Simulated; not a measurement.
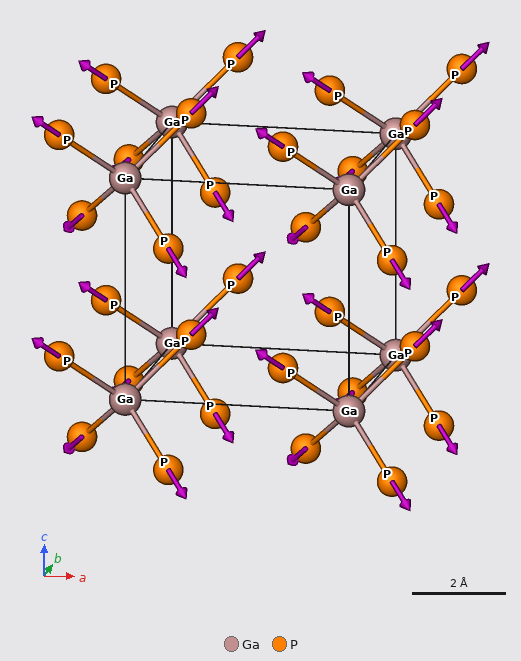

A relaxation of crystalline GaP4 (a generated structure, set up in P-43m) (coarse preliminary run). The starting structure is drawn; purple arrows show the displacements (the part carried along by the change of the cell is left out), at their true length.

A ball-and-stick model of the cell of the calculation, seen slightly off an axis.

The calculation used DFT PBE, scalar-relativistic, plane waves, PAW. Set-up: plane-wave cutoff 420 eV; k-point mesh 4 × 4 × 4; occupations gaussian; smearing width 0.1 eV; no spin polarisation; cell and atoms relaxed; force threshold 0.04 eV/Å; at most 70 steps.

Question: Atoms of which element are displaced furthest, and by how much?

Answer: Phosphorus: up to 0.88 Å, against 0.00 Å for gallium.

Question: Describe the change and its energy.

Answer: Over 9 accepted moves (11 points after the start) the energy falls by 1204 meV per atom. Largest force component: 2 eV/Å at the start, 0.024 eV/Å at the end. Pressure: 5.42 GPa at the start and −0.01 GPa at the end. The line search rejected the trial step at point 5 of the run, counted from 0. The SCF was repeated once at an unchanged geometry on a basis and grid sized afresh for the cell, which shifted the energy by 0.4 meV per atom at most. The largest moves relative to the cell, 0.88 Å, are those of P atoms. Ga stays in place. The drawn cell changes as follows: a = b = c 4.947 → 5.083 Å (+2.7 %); the volume changes by +8.4 %. Near-neighbour distances that change, for instance: P–P 3.585 → 2.239 Å, Ga–P 2.089 → 3.031 Å. The space group stays P-43m (No. 215). The run took 85 s on 1 thread of Intel(R) Xeon(R) Processor @ 2.50GHz (Skylake/Cascade Lake), with other jobs on the host, peak memory 0.36 GiB.
